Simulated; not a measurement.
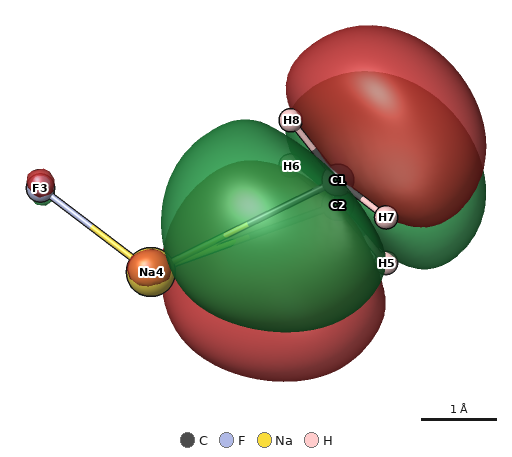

The picture shows: C$_{2}$H$_{4}$FNa. The LUMO at ±0.06 Å⁻³ᐟ² (green and red are the two phases), seen from one side.

Geometry: B3LYP-D3(BJ)/def2-SVP.

Method: isolated molecule in a Gaussian basis; Kohn-Sham density functional theory, functional PBE0.

```yaml
atoms:
  - { symbol: C, position_ang: [0.5788, 1.0424, -0.5273] }
  - { symbol: C, position_ang: [1.3283, -0.0189, -0.2045] }
  - { symbol: F, position_ang: [-1.9819, -1.9371, -1.5915] }
  - { symbol: Na, position_ang: [-1.3268, -1.0108, -0.0743] }
  - { symbol: H, position_ang: [1.8779, -0.0699, 0.7412] }
  - { symbol: H, position_ang: [1.4368, -0.8679, -0.8893] }
  - { symbol: H, position_ang: [0.4835, 1.9052, 0.1402] }
  - { symbol: H, position_ang: [0.0505, 1.0949, -1.4863] }
```

Describe this orbital and give its energy.

It lies mainly on C1 (about 35 %), C2 (about 35 %) and Na4 (about 10 %); π-antibonding (π*) across C1–C2. Its energy is −1.38 eV.

Timing: the run behind this (8 atoms in its input) took 10 s (wall time) on one thread of Arm Neoverse V1. Launch command: `dft run input.yaml --threads 1 --pin off --max-ram 2610MiB --events-out events.jsonl --progress --plain --runs-dir runs`. The host was shared, and the program was a development build.
